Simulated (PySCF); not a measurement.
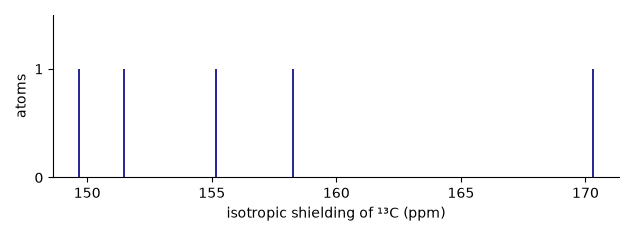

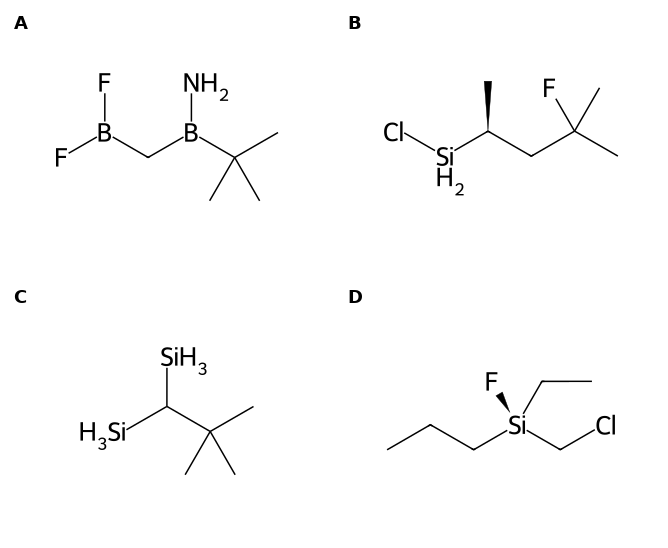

The sticks are computed shieldings of one of the molecules, for one fixed geometry (GFN2-xTB) with near-equal lines merged to their mean. Low shielding means a high chemical shift. Method: GIAO PBE0/pcSseg-1 NMR shielding, non-relativistic, gas phase (PySCF 2.14.0).

Which molecule gives this pattern?

C, `CC(C)(C)C([SiH3])[SiH3]`. Its 5 C atoms give lines at 149.7, 151.5, 155.2, 158.2, 170.3 ppm.

The geometry is semi-empirical. Around B, Si such bond lengths and angles can be off by a tenth of an ångström or more and by several degrees, and values that hang on the shape move with them.

Timing: 4 timed runs behind this (PBE0/pcSseg-1 NMR shielding; inputs of 23 atoms) took 58 to 77 s of wall time each, on one thread of Arm Neoverse V1. The hosts were shared with other jobs.
